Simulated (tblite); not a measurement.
# C3H7Cl3O2Si: the cost of one run

Programs: tblite 0.8.0 and PySCF 2.14.0, with density-fitted response routines of our own. Each step states its level of theory. These are calculated values for one molecule in the gas phase, unless marked as measured. Atoms count from 0, in the outputs and in this text.

**1. The starting structure**

16 atoms, charge 0, multiplicity 1; geometry from: force field or distance geometry start.

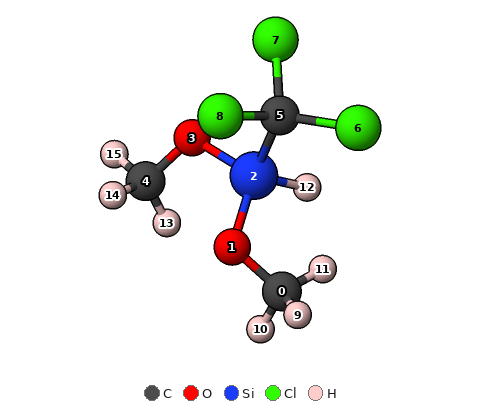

The starting geometry (carbon dark grey, oxygen red, silicon blue, chlorine green, hydrogen pink), atoms numbered.

**2. Optimising the geometry with GFN2-xTB**

The job: settings as JSON, then the geometry in Å.

```
{"job": {"kind": "relax", "xc": "GFN2-xTB", "basis": "xTB"}, "charge": 0, "multiplicity": 1}
C      2.183500    -0.491000     0.209900
O      0.917000    -0.323900     0.797300
Si    -0.129100     0.341700    -0.342800
O     -1.698400    -0.389200    -0.328200
C     -1.671100    -1.674500     0.214400
C     -0.476300     2.157000    -0.096600
Cl     0.830100     3.211900    -0.642600
Cl    -1.949500     2.496300    -1.034800
Cl    -0.876200     2.361400     1.622700
H      2.980200    -0.005600     0.798100
H      2.374600    -1.590600     0.226300
H      2.190000    -0.147400    -0.842900
H      0.484500     0.150500    -1.659300
H     -0.866700    -2.304700    -0.230900
H     -1.640000    -1.647600     1.326200
H     -2.660200    -2.135200    -0.028000
```

Run with:

```console
$ OMP_NUM_THREADS=1 python probes_run.py task.json out
```

The driver reads the jobs from task.json and runs them one after another.

**Question.** How long does this first job take on 1 thread of Arm Neoverse V1, shared host, and how much memory does it need?

About 1.9 s, with a peak of 0.17 GiB.
